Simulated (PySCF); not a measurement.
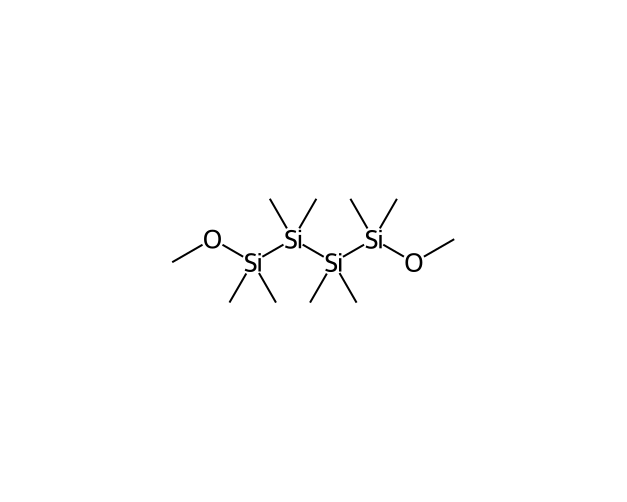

Computed geometry: GFN2-xTB optimisation. No frequency run is at hand to confirm it as a minimum. Level of theory: PBE/6-31G*, gas phase (PySCF 2.14.0). Excitations: vertical, linear response.

Question: What is the dipole moment?

Answer: 0.99 D.

Question: What is the HOMO energy (Kohn–Sham orbital)?

Answer: −5.18 eV.

Question: Estimate the brightest of the 5 lowest singlets.

Answer: 5.24 eV.

Question: What is the mean static polarisability?

Answer: 214.9 bohr³.

The geometry is semi-empirical. Around Si such bond lengths and angles can be off by a tenth of an ångström or more and by several degrees, and values that hang on the shape move with them.

Cost: the TDDFT PBE/6-31G* run behind this (46 atoms in its input) took 55 s of wall time on one thread of Arm Neoverse V2, with a peak memory of 0.62 GiB. The host was shared with other jobs.
